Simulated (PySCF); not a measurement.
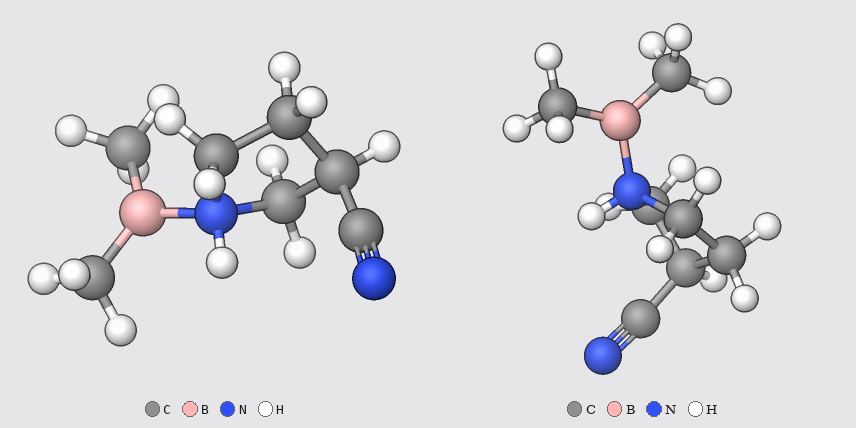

Both panels show the same species.

State: charge +1, singlet. The computed structure is the end point of a PBE0-D3(BJ)/def2-SVP optimisation. No frequency run is at hand to confirm it as a minimum.

Which formula does it have?

Answer. C7H14BN2(+), 24 atoms: 7 carbon, 14 hydrogen, 1 boron and 2 nitrogen.

Describe its rings.

Answer. Independent rings (smallest set): 1 of 5 members.

More results for the same structure follow; atom numbers are the same in all pictures, views and colours differ.

**Geometry**

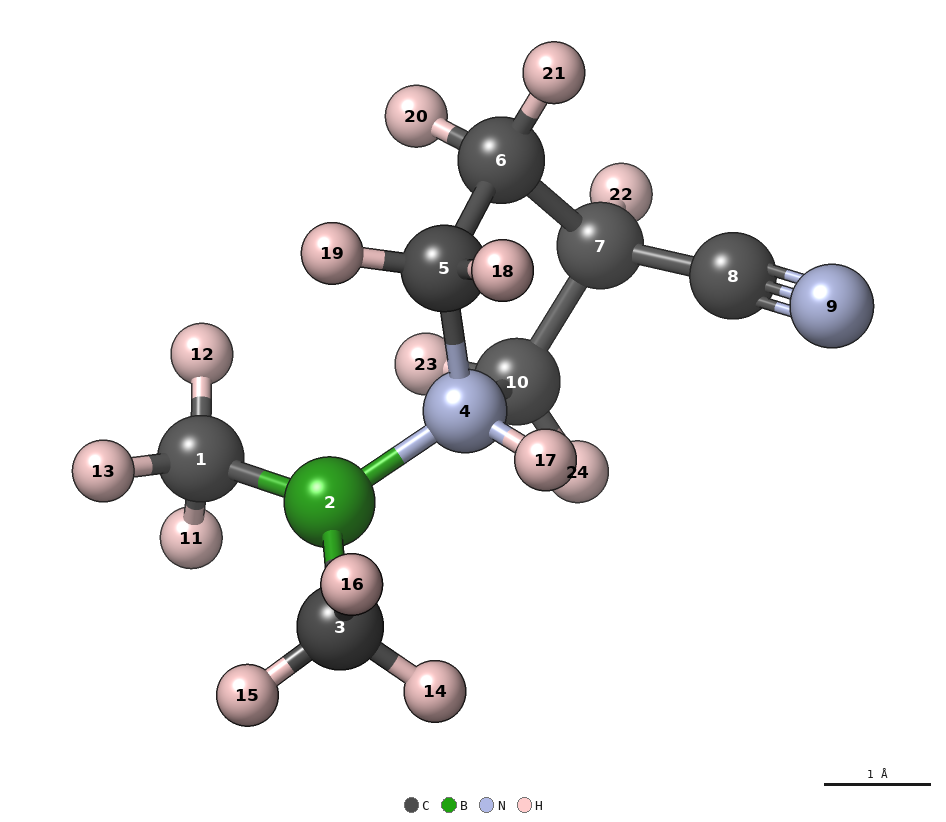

The atoms are numbered. No frequency run is at hand to confirm it as a minimum.

Which atoms are bonded, and how long are the bonds? Leave out bonds to hydrogen.

```json
{"bond": "C1–B2", "length (Å)": "1.545", "order": "single"}
{"bond": "B2–C3", "length (Å)": "1.544", "order": "single"}
{"bond": "B2–N4", "length (Å)": "1.560", "order": "single"}
{"bond": "N4–C5", "length (Å)": "1.527", "order": "single"}
{"bond": "N4–C10", "length (Å)": "1.500", "order": "single"}
{"bond": "C5–C6", "length (Å)": "1.529", "order": "single"}
{"bond": "C6–C7", "length (Å)": "1.536", "order": "single"}
{"bond": "C7–C8", "length (Å)": "1.463", "order": "single"}
{"bond": "C7–C10", "length (Å)": "1.528", "order": "single"}
{"bond": "C8–N9", "length (Å)": "1.157", "order": "triple"}
```

**Electronic properties**

No frequency run is at hand to confirm it as a minimum. Properties computed with PBE0/pcSseg-1 in tetrahydrofuran (IEF-PCM) (PySCF 2.14.0).

What does the calculation give?

- HOMO energy (Kohn–Sham orbital): −10.31 eV
- LUMO energy (Kohn–Sham orbital): −1.90 eV
- HOMO–LUMO gap: 8.41 eV

**NMR shielding**

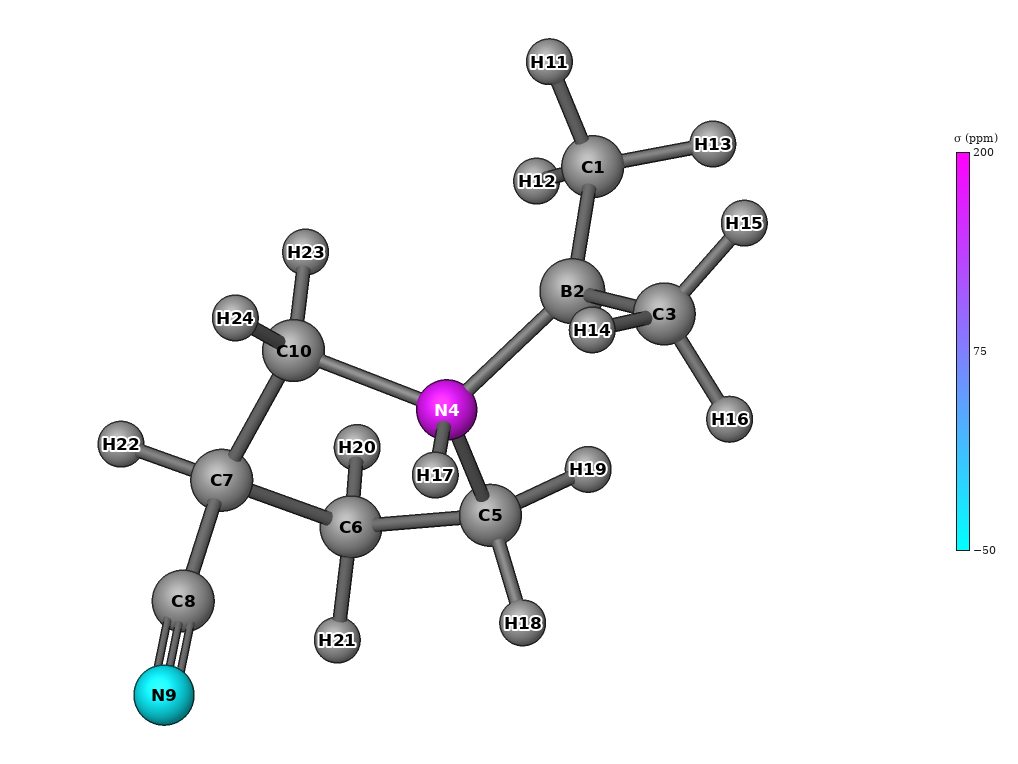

Atoms are coloured by their isotropic NMR shieldings (N only, the others grey). No frequency run is at hand to confirm it as a minimum. Level of theory: GIAO PBE0/pcSseg-1 NMR shielding, non-relativistic, IEF-PCM chloroform (PySCF 2.14.0).

List the isotropic NMR shieldings of the N atoms.

```tsv
atom	σ (ppm)
N4	175.4
N9	−36.5
```

**Ring current**

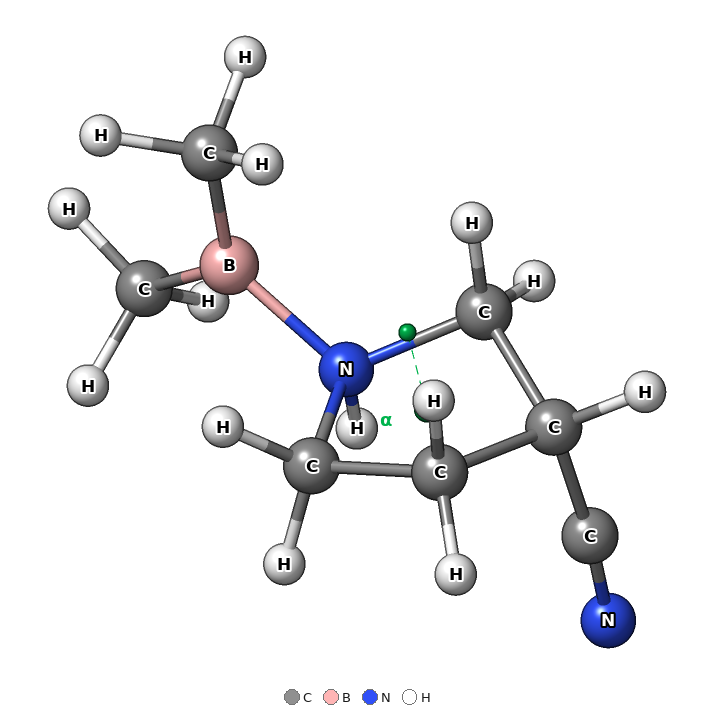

The small points mark where nucleus-independent chemical shifts (NICS) were computed: at the centre of each lettered ring and 1 Å above and below it. No frequency run is at hand to confirm it as a minimum. Properties computed with GIAO PBE0/pcSseg-1 NMR shielding, non-relativistic, IEF-PCM chloroform (PySCF 2.14.0).

Give NICS(0), NICS(1) and the out-of-plane component NICS(1)zz for each ring (means of the two sides).

```json
{"ring": "α", "members": "C4N", "NICS(0)": "−7.3", "NICS(1)": "−4.2", "NICS(1)zz": "−7.2"}
```

Values in ppm.

**Quadrupole coupling**

No frequency run is at hand to confirm it as a minimum. Electric field gradients from the ground-state density, PBE0/pcSseg-1 in chloroform (IEF-PCM) (PySCF 2.14.0), non-relativistic apart from any core potentials.

Give the largest field-gradient component, the quadrupole coupling constant and the asymmetry for 11B at B2 (Q = 40.59 mb), 14N at N4 (Q = 20.44 mb), 14N at N9 (Q = 20.44 mb), 2H at H11 (Q = 2.86 mb), 2H at H12 (Q = 2.86 mb), 2H at H13 (Q = 2.86 mb), 2H at H14 (Q = 2.86 mb).

```json
{"atom": "B2", "V_zz (a.u.)": "0.542", "e²qQ/h (MHz)": "5.17", "η": "0.67"}
{"atom": "N4", "V_zz (a.u.)": "−0.350", "e²qQ/h (MHz)": "−1.68", "η": "0.76"}
{"atom": "N9", "V_zz (a.u.)": "−0.927", "e²qQ/h (MHz)": "−4.45", "η": "0.06"}
{"atom": "H11", "V_zz (a.u.)": "0.281", "e²qQ/h (MHz)": "0.189", "η": "0.01"}
{"atom": "H12", "V_zz (a.u.)": "0.295", "e²qQ/h (MHz)": "0.198", "η": "0.02"}
{"atom": "H13", "V_zz (a.u.)": "0.291", "e²qQ/h (MHz)": "0.196", "η": "0.02"}
{"atom": "H14", "V_zz (a.u.)": "0.286", "e²qQ/h (MHz)": "0.192", "η": "0.03"}
```

Wall-clock times with 24 atoms in the input: PBE0/pcSseg-1 NMR shielding (2 runs), 86 to 89 s each; PBE0-D3(BJ)/def2-SVP geometry optimisation, 9.1 min. They ran on one thread (processor not recorded). This isn't a like-for-like benchmark.
